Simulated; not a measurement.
A series of calculations on Al₄₇O₇₂Ti

## 1. Relaxation

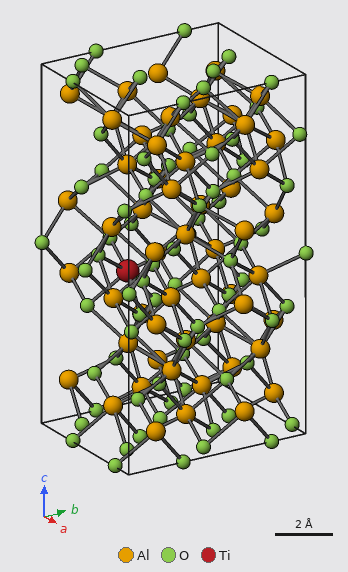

A defect cell of composition Al47O72Ti (cell charge −1), before the relaxation. The picture is a ball-and-stick view of the cell of the calculation (origin shifted), seen slightly off an axis.

Level of theory: DFT, PBEsol, PAW, plane waves.

Settings: plane-wave cutoff 420 eV; k-point mesh 1 × 1 × 1; mesh shifted by (0.25, 0.25, 0.25); collinear spin; atoms relaxed in a fixed cell; force threshold 0.03 eV/Å; at most 80 steps.

```
CELL_PARAMETERS angstrom
9.54786 0.00000 0.00000
-4.77393 8.26869 0.00000
0.00000 0.00000 13.01358
ATOMIC_POSITIONS crystal
Al 0.33321 0.16841 0.18593
Al 0.32955 0.66630 0.18826
Al 0.82833 0.16310 0.18553
Al 0.83246 0.66679 0.18717
Al 0.16692 0.33165 0.01922
Al 0.16757 0.83314 0.01743
Al 0.66779 0.33586 0.01849
Al 0.66807 0.83700 0.01841
Al 0.16711 0.33499 0.31638
Al 0.16165 0.83066 0.31521
Al 0.66718 0.33802 0.31754
Al 0.66498 0.83480 0.31478
Al 0.16265 0.32802 0.51797
Al 0.16477 0.83402 0.52074
Al 0.66463 0.32928 0.51623
Al 0.66590 0.83002 0.52107
Al 0.99716 0.99479 0.35287
Al 0.99976 0.49800 0.34979
Al 0.49741 0.99667 0.35451
Al 0.00302 0.00299 0.14883
Al 0.00260 0.50196 0.14559
Al 0.50007 0.99899 0.14823
Al 0.50451 0.50145 0.15020
Al 0.00021 0.99919 0.64833
Al 0.00145 0.50240 0.64988
Al 0.50420 0.00029 0.64987
Al 0.49994 0.49808 0.64748
Al 0.00209 0.00172 0.85215
Al 0.99696 0.49801 0.85097
Al 0.50009 0.99677 0.85115
Al 0.50117 0.49912 0.85190
Al 0.33829 0.17205 0.68442
Al 0.33371 0.66458 0.68557
Al 0.83868 0.17081 0.68721
Al 0.83137 0.66361 0.68436
Al 0.33318 0.16614 0.48173
Al 0.33337 0.66599 0.47980
Al 0.83565 0.16410 0.48330
Al 0.82862 0.66671 0.48010
Al 0.33545 0.17322 0.98190
Al 0.32720 0.66471 0.98406
Al 0.83113 0.16426 0.98239
Al 0.83449 0.66567 0.98134
Al 0.16830 0.33723 0.81515
Al 0.16660 0.83627 0.81470
Al 0.66436 0.33236 0.81417
Al 0.66441 0.82866 0.81740
O 0.15169 0.99728 0.24928
O 0.15452 0.50100 0.25123
O 0.65365 0.99762 0.24902
O 0.64897 0.49756 0.25116
O 0.33412 0.01079 0.08002
O 0.33224 0.51701 0.08192
O 0.83181 0.01286 0.08361
O 0.83178 0.51380 0.08258
O 0.00198 0.15422 0.24941
O 0.99902 0.65067 0.25067
O 0.49942 0.14800 0.25181
O 0.49907 0.65446 0.25196
O 0.34746 0.34751 0.25011
O 0.34679 0.84406 0.25051
O 0.84740 0.35095 0.24800
O 0.84522 0.84805 0.24985
O 0.17855 0.16809 0.08187
O 0.18092 0.66870 0.08538
O 0.68029 0.16802 0.08334
O 0.68394 0.66618 0.08393
O 0.17831 0.01017 0.58486
O 0.17752 0.51313 0.58173
O 0.67778 0.01346 0.58248
O 0.67987 0.51479 0.58448
O 0.16846 0.18040 0.41836
O 0.17113 0.68288 0.41406
O 0.66656 0.17880 0.41338
O 0.66367 0.67917 0.41516
O 0.01339 0.33311 0.41593
O 0.01020 0.83082 0.41490
O 0.51011 0.32943 0.41583
O 0.51776 0.83881 0.41717
O 0.01056 0.17888 0.91899
O 0.01200 0.67729 0.91393
O 0.51525 0.18405 0.91692
O 0.51247 0.67803 0.92110
O 0.99832 0.34811 0.75197
O 0.99810 0.84630 0.74916
O 0.50182 0.34897 0.74930
O 0.50374 0.84765 0.74810
O 0.48690 0.31908 0.08452
O 0.48407 0.81945 0.08147
O 0.98614 0.31907 0.08396
O 0.98946 0.81972 0.08286
O 0.48572 0.16357 0.57957
O 0.48285 0.66346 0.58461
O 0.98658 0.16249 0.58259
O 0.98642 0.66668 0.58313
O 0.33509 0.32116 0.58099
O 0.33169 0.81409 0.58375
O 0.83238 0.32030 0.58547
O 0.83285 0.81934 0.58344
O 0.32093 0.48854 0.41762
O 0.31982 0.98736 0.41527
O 0.82178 0.48403 0.41709
O 0.81519 0.98534 0.41725
O 0.31921 0.33171 0.91659
O 0.31994 0.83526 0.91892
O 0.82355 0.33677 0.91874
O 0.81791 0.82876 0.91533
O 0.34790 0.99661 0.74728
O 0.34553 0.49994 0.75122
O 0.84659 0.99806 0.75014
O 0.84806 0.50223 0.75087
O 0.15165 0.15247 0.74991
O 0.15539 0.65554 0.75277
O 0.65582 0.15488 0.75363
O 0.65576 0.65353 0.74985
O 0.16638 0.48673 0.91637
O 0.16778 0.98565 0.91633
O 0.66847 0.48777 0.91519
O 0.66972 0.98910 0.91566
Ti 0.50292 0.50001 0.35120
```

> Predict the outcome.

The largest move is that of O75, 0.21 Å along [3 3 1]. By element the largest moves are O 0.21 Å, Ti 0.08 Å, Al 0.06 Å. The lattice vectors keep their values. Near-neighbour distances that change, for instance: O51–Ti120 1.916 → 2.124 Å, O75–Ti120 1.830 → 2.025 Å, O78–Ti120 1.865 → 2.026 Å, O59–Ti120 1.974 → 2.125 Å. Among the angles between lasting bonds that change: O59–Al12–O75 84.9° → 95.9°, O51–Al11–O78 87.3° → 96.0°, Al9–O100–Al37 131.6° → 140.1°. The energy falls by 3.169 eV per cell of the calculation in 6 geometry steps. Largest force component: 4 eV/Å at the start, 0.0055 eV/Å at the end.

History of the run:

```
step  E − E(0), meV/atom  largest force component, eV/Å
   0                0.00                         3.9718
   1              -17.41                         2.1394
   2              -25.33                         0.7106
   3              -26.05                         0.6611
   4              -26.40                         0.0819
   5              -26.41                         0.0333
   6              -26.41                         0.0055
```

The end point in the same view:

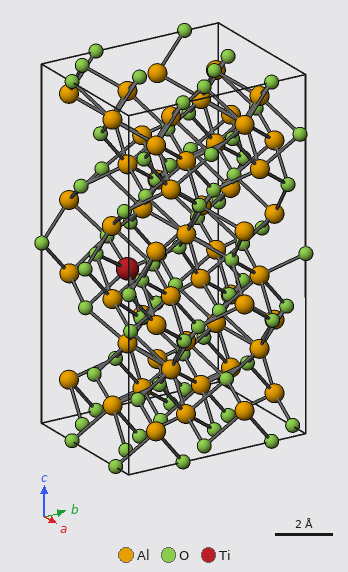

Limits of the set-up: the cell is charged, on a uniform background, and energies carry no finite-size correction.

## 2. Relaxation

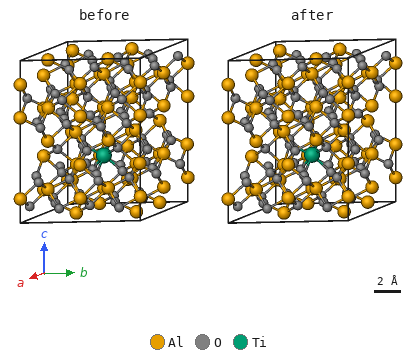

The structure of a defect cell of composition Al₄₇O₇₂Ti before (left) and after (right) a relaxation, at one scale.

Style: ball-and-stick. Shown: the cell of the calculation, slightly off an axis.

Level of theory: DFT, PBEsol, PAW, plane waves. Settings: plane-wave cutoff 420 eV; k-point mesh 1 × 1 × 1; mesh shifted by (0.25, 0.25, 0.25); collinear spin; atoms relaxed in a fixed cell; force threshold 0.03 eV/Å; at most 80 steps.

> What changed between the two?

An O atom moves most: 0.12 Å along [1 −3 1]. Largest moves by element: O 0.12 Å, Al 0.09 Å, Ti 0.05 Å. The cell stays as it was. Among the contacts that change: O–Ti 1.916 → 2.054 Å, O–Ti 1.865 → 1.970 Å, O–Ti 1.974 → 2.077 Å, Al–Ti 2.616 → 2.713 Å. Bond angles that change, for instance: Al–O–Al 127.9° → 134.5°, O–Al–O 84.9° → 89.8°, Al–O–Al 91.7° → 96.3°. The energy falls by 1.999 eV per cell of the calculation in 6 geometry steps. Largest force component: 2.5 eV/Å at the start, 0.017 eV/Å at the end.

## 3. Defect

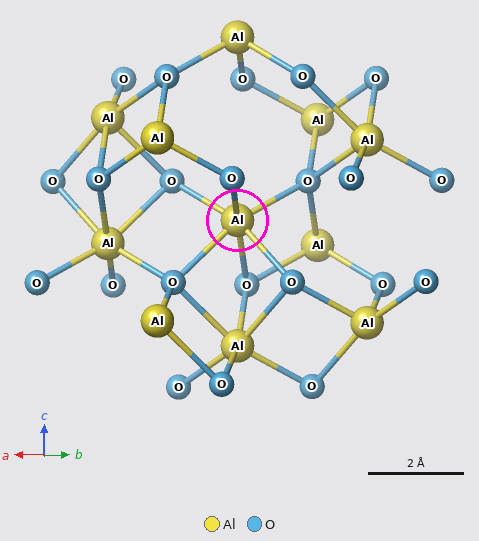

Perfect Al₂O₃. Style: ball-and-stick. Shown: the atoms within 4.6 Å of one point, in a slice 5.0 Å thick across the line of sight, from a free direction.

The calculation used DFT, PBEsol, PAW, plane waves. (plane-wave cutoff 420 eV; k-point mesh 1 × 1 × 1; mesh shifted by (0.25, 0.25, 0.25); collinear spin) Fermi-Dirac smearing of 0.01 eV. A uniform background neutralises the charged cell. The axes drawn are those of the host's conventional cell.

An aluminium atom is replaced by titanium at the ringed place, in charge state +1. The supercell has 120 sites, and the atoms are relaxed at the host's cell.

> Predict the relaxed surroundings of the defect.

In the host the Al atom has 6 O at 1.86 to 1.97 Å; the Ti atom ends with 6 O at 1.87 to 2.03 Å. Of the host's atoms, an aluminium atom moves furthest from its site, by 0.06 Å. The cell ends without a net magnetic moment.

The relaxed defect, seen from the same direction:

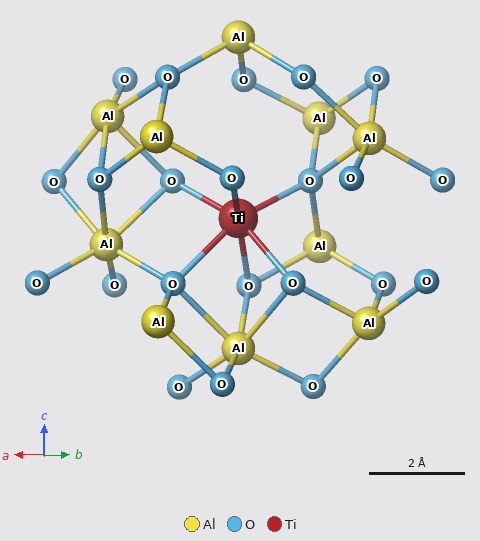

Limits of the set-up: the cell is charged, on a uniform background, and energies carry no finite-size correction.

## 4. Defect

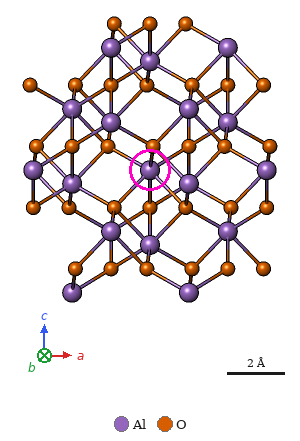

Perfect Al2O3. Style: ball-and-stick. Shown: the atoms within 5.4 Å of one point, in a slice 5.0 Å thick across the line of sight, along the b axis.

The calculation used DFT, PBEsol, PAW, plane waves. Set-up: plane-wave cutoff 420 eV; k-point mesh 1 × 1 × 1; mesh shifted by (0.25, 0.25, 0.25); collinear spin. Fermi-Dirac smearing of 0.01 eV. A uniform background neutralises the charged cell. The axes drawn are those of the host's conventional cell.

An aluminium atom is replaced by titanium at the ringed place, in charge state −1. The supercell has 120 sites, and the atoms are relaxed at the host's cell.

Q: How do the neighbours respond?

A: In the host the Al atom has 6 O at 1.86 to 1.97 Å; the Ti atom ends with 6 O at 2.03 to 2.12 Å. Of the host's atoms, an oxygen atom moves furthest from its site, by 0.19 Å. The Ti atom itself moves 0.06 Å from where it was put. The cell's net moment is 2.00 μB.

The relaxed defect, seen from the same direction:

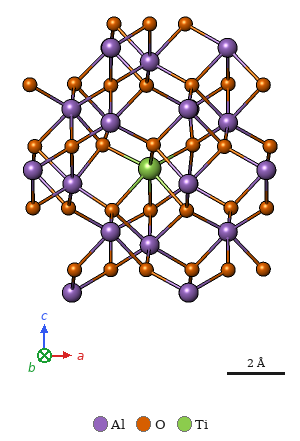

Limits of the set-up: the cell is charged, on a uniform background, and energies carry no finite-size correction.

Time and hardware: 3 timed runs behind this (PBEsol relaxation; inputs of 120 atoms) needed 6.1 to 12 s of wall time each, on one NVIDIA GB200 GPU, with 8 threads of Arm Neoverse V2. Launch command: `dft run in.yaml --threads 8 --pin off --max-ram 118750MiB --runs-dir r --events-out ev --progress --plain --backend cuda --devices 0, --max-vram 170GiB`. The machines were shared, so the times are rough. The program was a development build.
